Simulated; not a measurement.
# A ladder of settings on amorphous Si0.5Ge0.5 (532 atoms), part 3 of 4

One fixed geometry of amorphous Si0.5Ge0.5 (532 atoms) is solved on a ladder of settings. A setting counts as converged where the r.m.s. difference of forces stays under 1 % of the r.m.s. force.

Kohn-Sham DFT, PBE, PAW (set soft_1), plane waves.

The cell: 266 Si and 266 Ge. The quench rate of 100 K/ps far exceeds what a furnace or splat quench reaches. The starting topology of bonds comes from the classical model. Sampling is at Γ alone, for a cell whose shortest periodic width is 23 Å.

So far. Step 9 (Spin polarised): Forces differ from the reference by 0.002 meV/Å r.m.s., 4.0e-4 % of their size. It took 42 s and 22 cycles; the reference's time can't be set against it, since the two runs asked for unlike analyses. The run ended on the unpolarised solution; from a start without moments that doesn't show that none is preferred. Step 10 (Functional r2SCAN (500 eV)): Forces differ from the reference by 91 meV/Å r.m.s., 21 % of their size; the pressure by -2.0 GPa.

## Step 11: Support functions high

With localised support functions most steps grow linearly with size, though the diagonalisation grows faster unless the density matrix is cut; this run measures error and cost at this size.

This step: Kohn-Sham DFT, PBE, PAW (set soft_1), localised support functions (high).

File input.yaml:

```yaml
crystal:
  lattice:
    - [22.5744, 0.0, 0.0]
    - [0.0, 22.5744, 0.0]
    - [0.0, 0.0, 22.5744]
  atoms:
    [... the 532 atom lines of step 2 ...]
kpoints:
  mp_grid: { grid: [1, 1, 1] }
hamiltonian:
  xc: pbe
  pseudopotentials: { kind: paw, paw: { folder: soft_1 } }
scf:
  occupations: { method: gaussian, width: 0.05 }
  eigensolver: { kind: { support_functions: { accuracy: high } } }
  mixing: { beta: 0.2 }
  max_iter: 150
output:
  forces: true
  stress: true
  populations: true
  dos:
    method: { smearing: { sigma: 0.08 } }
    de: 0.1
    projected: { site_lists: { Ge: [Ge], Si: [Si] } }
  eigenvalues: true
```

Launch:

```
$ dft run input.yaml --threads 32 --pin off --max-ram 92160MiB --backend cuda --events-out ev --progress --plain --runs-dir out --max-vram 78GiB
```

Numbers of over 12 decimals in the logs are rounded to 6 here.

The log of the run:

```text
[...]
GPU FFT provider: cuFFT
GPU libraries: cuBLAS 13.8.1, cuFFT 12.4.0, cuSOLVER 12.3.2
[...]
Crystal: 532 atoms, lattice volume = 11503.994 Å³
Basis set: ecut = 420 eV, 225055 PW (Γ), exchange–correlation on 320×320×320 points (8 copies of the dense FFT grid, shifted against one another)
Bands: 2873, of which v1, the nominal top of the filled ones, is band 2394 counted from 1 (2393 counted from 0)
Symmetry: 1 space group operations
k-points: 1
[...]
GPU buffer pool allocated for 4096000 grid points (all kernels)
[...]
SCF iter   1: F=—  HF=-1311274.573157 eV  |F-HF|=—  |Δ(HF+E_count)|=         —  Δρ=3.22e-2  dr2=4.13e2  ethr=1.00e-1
[...]
SCF iter  25: F=—  HF=-1311411.387095 eV  |F-HF|=—  |Δ(HF+E_count)|=   8.78e-4  Δρ=2.81e-6  dr2=1.32e-6  ethr=9.75e-12  κ⁻¹=7.1e-2(r=2)
SCF iter  26: F=-1311411.387808 eV  HF=-1311411.387807 eV  |F-HF|=7.74e-7  |Δ(HF+E_count)|=   7.12e-4  Δρ=2.08e-6  dr2=8.24e-7  ethr=9.75e-12
SCF 1 converged in 26 iterations: F = -1311411.411921 eV  dr2 = 8.24e-7
[...]
SCF converged after 26 iterations
[...]
Free energy (F): -1311411.411921 eV
[...]
Internal energy: -1311411.143244 eV  (E = F + TS)
E sigma→0 (E₀):  -1311411.277582 eV
Entropy (-TS):   -0.268677 eV (-0.505 meV/atom)
Fermi energy:    7.290036 eV
[...]
Σ components = -1311411.411921   (vs F -1311411.411921, Δ=0.00e0)
--- Forces (eV/Å), atoms counted from 1 ---
[... 532 lines of forces left out ...]
  max |Σ_I F_I| component: 1.36e-3 eV/Å
--- Stress (GPa, compression-positive) ---
        2.102806      -0.017358       0.007773
       -0.017358       1.333560       0.211055
        0.007773       0.211055       0.311608
  P = ⅓ Tr σ = 1.2493 GPa (12.493 kbar)
--- Band table (eV) ---
[... left out ...]
--- Löwdin populations: 532 sites ---
  site symbol       q [e]
[... 532 lines, one an atom, left out ...]
  spilling = 0.004701 (of n_electrons = 4788.000000)
```

Elapsed: 53 s, on 1 × NVIDIA GB200 with 32 threads of Arm Neoverse V2, shared host; peak memory 6 GiB.

That memory is the host's; the program planned up to 21.1 GiB on the GPU.

The program notes that the correction for the support functions is uncertain.

Keys that differ from the reference: support_functions.accuracy = "high", scf.max_iter = 150 and scf.mixing.beta = 0.2.

Forces differ from the reference by 0.16 meV/Å r.m.s., 0.036 % of their size, well within a tolerance of 1 %; the energy by -0.60 meV/atom. It took 53 s and 26 cycles; the reference's time can't be set against it, since the two runs asked for unlike analyses.

## Step 12: Cutoff 200 eV

A lower cutoff means fewer plane waves; the question is what that does to the forces. It goes from 420 to 200 eV.

This step: Kohn-Sham DFT, PBE, PAW (set soft_1), plane waves.

input.yaml, the sections that differ from step 11:

```yaml
scf:
  occupations: { method: gaussian, width: 0.05 }
output:
  forces: true
  stress: true
  populations: true
  dos:
    method: { smearing: { sigma: 0.1 } }
    de: 0.1
    projected: { site_lists: { Ge: [Ge], Si: [Si] } }
  eigenvalues: true
basis:
  ecutwfc: "200 eV"
# crystal, kpoints, hamiltonian: as in step 11
```

The log of the run:

```text
Warning: basis.ecutwfc = 200 eV is below the records' recommended 420 eV, and the density's cutoff is lower with it unless basis.ecutrho_ratio is high enough to keep the records' density cutoff: compare with a run at a higher cutoff
[...]
GPU FFT provider: cuFFT
GPU libraries: cuBLAS 13.8.1, cuFFT 12.4.0, cuSOLVER 12.3.2
[...]
Crystal: 532 atoms, lattice volume = 11503.994 Å³
Basis set: ecut = 200 eV, 73885 PW (Γ), exchange–correlation on 216×216×216 points (8 copies of the dense FFT grid, shifted against one another)
Bands: 2926, of which v1, the nominal top of the filled ones, is band 2394 counted from 1 (2393 counted from 0)
Symmetry: 1 space group operations
[...]
k-points: 1
[...]
GPU buffer pool allocated for 1259712 grid points (all kernels)
[...]
SCF iter   1: F=—  HF=-1310653.206305 eV  |F-HF|=—  |Δ(HF+E_count)|=         —  Δρ=3.95e-2  dr2=5.89e2  ethr=3.10e-3  ⟨swp⟩=6.0  Hψ=11191  notcnv=0  defer=154
[...]
SCF iter  14: F=-1310344.721678 eV  HF=-1310344.721678 eV  |F-HF|=2.68e-8  |Δ(HF+E_count)|=   1.61e-8  Δρ=3.57e-7  dr2=3.83e-8  ethr=2.09e-12  ⟨swp⟩=12.0  Hψ=12481  notcnv=0
SCF 1 converged in 14 iterations: F = -1310344.721678 eV  dr2 = 3.83e-8
[...]
SCF converged after 14 iterations
Free energy (F): -1310344.721678 eV
[...]
Internal energy: -1310344.457773 eV  (E = F + TS)
E sigma→0 (E₀):  -1310344.589725 eV
Entropy (-TS):   -0.263905 eV (-0.496 meV/atom)
Fermi energy:    7.247944 eV
[...]
--- Forces (eV/Å), atoms counted from 1 ---
[... 532 lines of forces left out ...]
  max |Σ_I F_I| component: 1.23e-3 eV/Å
--- Stress (GPa, compression-positive) ---
        2.951692       0.011717      -0.008860
        0.011717       2.147415       0.183126
       -0.008860       0.183126       1.195603
  P = ⅓ Tr σ = 2.0982 GPa (20.982 kbar)
--- Band table (eV) ---
[... left out ...]
--- Löwdin populations: 532 sites ---
  site symbol       q [e]
[... 532 lines, one an atom, left out ...]
  spilling = 0.004912 (of n_electrons = 4788.000000)
```

Run time: 14 s. Hardware: 1 × NVIDIA GB200 with 32 threads; peak memory 3.6 GiB.

That memory is the host's; the program planned up to 26.2 GiB on the GPU.

The program notes that the cutoff lies under the one recommended for these potentials.

Forces differ from the reference by 52 meV/Å r.m.s., 12 % of their size, far over a tolerance of 1 %; the energy by +2004 meV/atom and the pressure by +0.84 GPa. The setting is coarser than the default on purpose.

## Step 13: Other settings

Changed here: crystal.symmetry.detect = false, hamiltonian.dispersion = "d4" and scf.convergence.dr2_threshold = 0.0001.

This step: Kohn-Sham DFT, PBE+D4, PAW (set soft_1), plane waves.

File input.yaml:

```yaml
crystal:
  lattice:
    - [22.5744, 0.0, 0.0]
    - [0.0, 22.5744, 0.0]
    - [0.0, 0.0, 22.5744]
  atoms:
    [... the 532 atom lines of step 2 ...]
  symmetry: { detect: false }
kpoints:
  mp_grid: { grid: [1, 1, 1] }
hamiltonian:
  xc: pbe
  dispersion: d4
  pseudopotentials: { kind: paw, paw: { folder: soft_1 } }
scf:
  occupations: { method: gaussian, width: 0.05 }
  convergence: { dr2_threshold: 0.0001 }
output:
  forces: true
  stress: true
  populations: true
  dos:
    method: { smearing: { sigma: 0.08 } }
    de: 0.1
    projected: { site_lists: { Ge: [Ge], Si: [Si] } }
  eigenvalues: true
```

The log of the run:

```text
Warning: scf.convergence.dr2_threshold = 1e-4 eV is looser than this run's default, which is 1e-7 eV or tighter. The error in the forces grows as the threshold's square root, so leave the key out unless less accurate forces are enough
Warning: output.stress: scf.convergence.dr2_threshold = 1e-4 eV is looser than the 1.08e-8 eV advised for a printed stress (1e-10 eV for each atom of the cell: 532, of which 108 are counted). What an SCF threshold leaves in a stress goes as its square root, and in the free energy as the threshold itself, and one threshold admits the most on a small cell: [...]
[...]
GPU FFT provider: cuFFT
GPU libraries: cuBLAS 13.8.1, cuFFT 12.4.0, cuSOLVER 12.3.2
[...]
Crystal: 532 atoms, lattice volume = 11503.994 Å³
Basis set: ecut = 420 eV, 225055 PW (Γ), exchange–correlation on 320×320×320 points (8 copies of the dense FFT grid, shifted against one another)
Bands: 2926, of which v1, the nominal top of the filled ones, is band 2394 counted from 1 (2393 counted from 0)
Symmetry: 1 space group operations
k-points: 1
[...]
GPU buffer pool allocated for 4096000 grid points (all kernels)
[...]
SCF iter   1: F=—  HF=-1311634.703626 eV  |F-HF|=—  |Δ(HF+E_count)|=         —  Δρ=3.60e-2  dr2=5.37e2  ethr=3.10e-3  ⟨swp⟩=6.0  Hψ=12837  notcnv=0  defer=298
[...]
SCF iter  13: F=-1311584.124450 eV  HF=-1311584.124467 eV  |F-HF|=1.72e-5  |Δ(HF+E_count)|=   2.36e-5  Δρ=8.95e-6  dr2=5.59e-5  ethr=2.09e-9  ⟨swp⟩=11.0  Hψ=15485  notcnv=0
[...]
SCF 1 converged in 13 iterations: F = -1311584.124450 eV  dr2 = 5.59e-5
[...]
SCF converged after 13 iterations
Free energy (F): -1311584.124450 eV
[...]
Internal energy: -1311583.855654 eV  (E = F + TS)
E sigma→0 (E₀):  -1311583.990052 eV
Entropy (-TS):   -0.268795 eV (-0.505 meV/atom)
Fermi energy:    7.290332 eV
[...]
--- Forces (eV/Å), atoms counted from 1 ---
[... 532 lines of forces left out ...]
  max |Σ_I F_I| component: 1.01e-3 eV/Å
--- Stress (GPa, compression-positive) ---
        0.103452      -0.031837       0.017008
       -0.031837      -0.643219       0.196970
        0.017008       0.196970      -1.657855
  P = ⅓ Tr σ = -0.7325 GPa (-7.325 kbar)
--- Band table (eV) ---
[... left out ...]
--- Löwdin populations: 532 sites ---
  site symbol       q [e]
[... 532 lines, one an atom, left out ...]
  spilling = 0.004699 (of n_electrons = 4788.000000)
```

Run time: 27 s. Hardware: 1 × NVIDIA GB200 with 32 threads; peak memory 7.7 GiB.

That memory is the host's; the program planned up to 68.1 GiB on the GPU.

The program notes that the SCF threshold is loose for forces and the SCF threshold is loose for the stress.

Forces differ from the reference by 47 meV/Å r.m.s., 11 % of their size; the pressure by -2.0 GPa. The program warns that the dispersion model switches parameters near this geometry, so part of the change in forces and pressure may be an artefact. The model changes along with numerical settings, so these numbers mix the two.

Runs without a result: k-mesh 2×2×2 (refused); k-mesh 2×2×2 (refused).

## Step 14: All settings compared

Differences are against the plane-wave reference (Kohn-Sham DFT, PBE, PAW (set soft_1), plane waves), whose r.m.s. force component is 0.436 eV/Å. Energies are set beside the reference only for runs with its functional, potentials and electron count. The program adds a Pulay correction for the finite basis to its stress, so pressure follows the cutoff otherwise than in a code without one. Times are for 1 × NVIDIA GB200 with 32 threads of Arm Neoverse V2, shared host. The reference's time includes grids, which some other runs skip.

```csv
run,"Δ force, r.m.s. (meV/Å)",share of r.m.s. force (%),Δ energy (meV/atom),Δ pressure (GPa),cycles,time,host memory (GiB)
reference,-,-,-,-,19,28 s,7.6
support functions low,0.408,0.0937,-0.836,0.0071,17,20 s,4.0
cutoff 600 eV,0.105,0.024,-0.485,-0.0042,13,46 s,12
dispersion D3(BJ) ‡,31.6,7.24,-,-2.02,19,26 s,7.8
functional revPBE,12.6,2.89,-,1.10,19,29 s,7.7
spin polarised §,0.002,4.0e-4,0,0,22,42 s,7.8
functional r2SCAN (500 eV),91.1,20.9,-,-1.95,14,58 s,9.7
support functions high,0.158,0.0363,-0.604,-0.0047,26,53 s,6.0
cutoff 200 eV,51.7,11.9,2004,0.844,14,14 s,3.6
"crystal.symmetry.detect = false, hamiltonian.dispersion = "d4" and scf.convergence.dr2_threshold = 0.0001 ‡",47.1,10.8,-,-1.99,13,27 s,7.7
```

‡ The program warns that the dispersion model switches parameters near this geometry, so part of these differences may be an artefact. § No starting moments were typed, so this run doesn't test for magnetism.

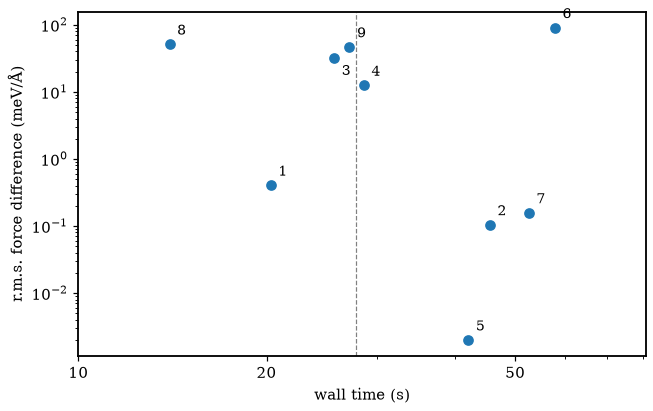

Force difference from the reference against wall time; the dashed line marks the reference's time. Points: 1 support functions low; 2 cutoff 600 eV; 3 dispersion D3(BJ); 4 functional revPBE; 5 spin polarised; 6 functional r2SCAN (500 eV); 7 support functions high; 8 cutoff 200 eV; 9 crystal.symmetry.detect = false, hamiltonian.dispersion = "d4" and scf.convergence.dr2_threshold = 0.0001.

## Step 15: The reference in detail

The comparisons rest on this run, so its electronic structure is set out here.

Neighbours are counted within 2.98 Å (Ge-Ge), 2.93 Å (Ge-Si), 2.88 Å (Si-Si).

Length of the force by element and coordination:

```csv
element,coordination,atoms,mean length of the force (eV/Å),spread,least,most
Ge,all,266,0.690,0.303,0.124,1.82
Ge,3,2,0.752,0.246,0.506,0.998
Ge,4,196,0.711,0.312,0.124,1.82
Ge,5,64,0.619,0.268,0.124,1.15
Ge,6,4,0.760,0.176,0.472,0.922
Si,all,266,0.694,0.302,0.0806,1.91
Si,3,5,0.493,0.164,0.257,0.746
Si,4,191,0.698,0.315,0.125,1.91
Si,5,67,0.705,0.269,0.0806,1.56
Si,6,3,0.496,0.142,0.321,0.668
```

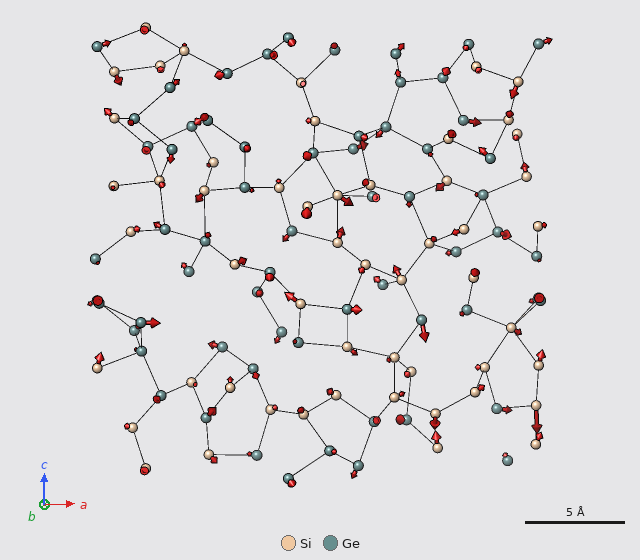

Forces as arrows; the longest in the cell is 1.91 eV/Å. Drawn is a slice 4 Å thick, seen along the normal of the ac plane. Bonds to atoms that aren't drawn are left out.

Intrinsic-atomic-orbital charges by element and coordination:

```csv
element,coordination,atoms,mean charge (e),spread,least,most
Ge,all,266,-0.0435,0.0342,-0.143,0.0331
Ge,3,2,-0.0284,0.0253,-0.0537,-0.0031
Ge,4,196,-0.0389,0.0333,-0.143,0.0331
Ge,5,64,-0.0573,0.0333,-0.129,0.0125
Ge,6,4,-0.057,0.0331,-0.0984,-0.0067
Si,all,266,0.0435,0.0336,-0.0344,0.143
Si,3,5,0.0455,0.0235,0.0093,0.0789
Si,4,191,0.0478,0.0341,-0.0276,0.143
Si,5,67,0.0316,0.0297,-0.0344,0.102
Si,6,3,0.0275,0.0243,0.0017,0.06
```

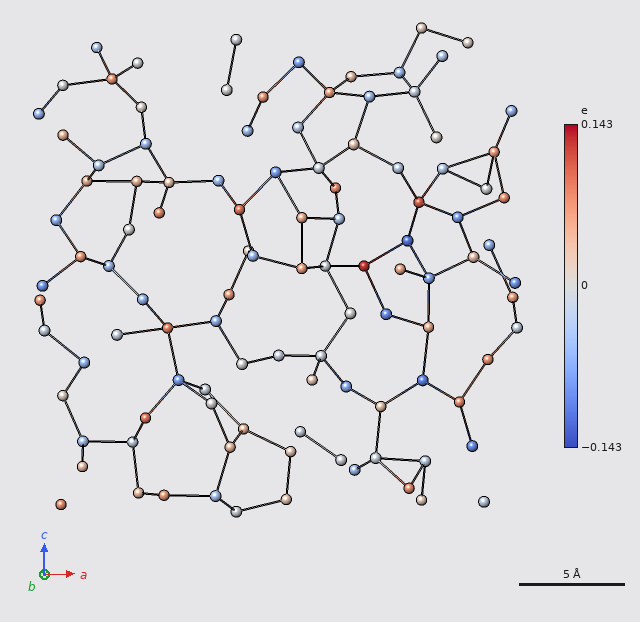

Atoms coloured by intrinsic-atomic-orbital charge. Drawn is a slice 4 Å thick, seen along the normal of the ac plane. Bonds to atoms that aren't drawn are left out.

States in the cell by windows of 1 eV, zero at the Fermi level; some projections on atomic orbitals stand beside the total:

```csv
from (eV),to (eV),total,Si p,Ge p,Si s,Ge s
-10,-9,158.9,24.6,23.8,48.3,61.1
-9,-8,146.2,25.5,23.8,45.0,51.0
-8,-7,135.1,28.4,25.4,40.1,40.2
-7,-6,136.2,33.3,31.0,37.6,33.1
-6,-5,138.6,41.3,38.2,33.1,24.9
-5,-4,152.6,62.8,57.3,17.9,13.0
-4,-3,256.2,117.9,111.6,13.2,11.0
-3,-2,291.6,133.2,132.4,11.8,10.5
-2,-1,258.4,115.1,119.2,10.2,9.6
-1,0,185.6,75.5,80.5,11.7,12.2
0,1,181.1,67.3,67.1,17.6,18.3
1,2,232.8,80.7,80.0,25.3,23.0
2,3,288.4,99.0,99.7,26.5,21.5
```

Between -26 and -10 eV lie 2934 more states.

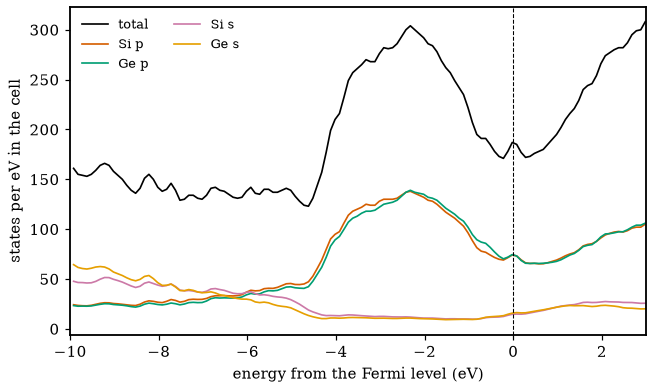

Total and projected density of states, with the broadening of the input.

Not all projections were asked for or kept, so they needn't add up to the total.

The levels nearest the highest filled one (over half full), pooled over k-points and spins:

```csv
level less the highest filled one (eV),occupation
-0.0472,1.87
-0.0364,1.77
-0.0234,1.59
-0.0148,1.44
-0.005,1.24
0,1.13
0.0155,0.784
0.022,0.648
0.0306,0.483
0.0386,0.353
0.042,0.306
0.0497,0.215
```

Mean intrinsic-atomic-orbital charges: Ge -0.04, Si +0.04 e. Charges this small depend on the projection, at times even in sign.

(Part 3 of 4 ends here.)

[Logs are printed without paths, hosts, clocks, repeated set-up lines and the standing remarks that a program may print on its own settings, such as how far it seeks lower states.]

[Hosts, paths, dates, database ids (printed as entryN), source tags and the programs' standing remarks are cut or masked in the printed files.]
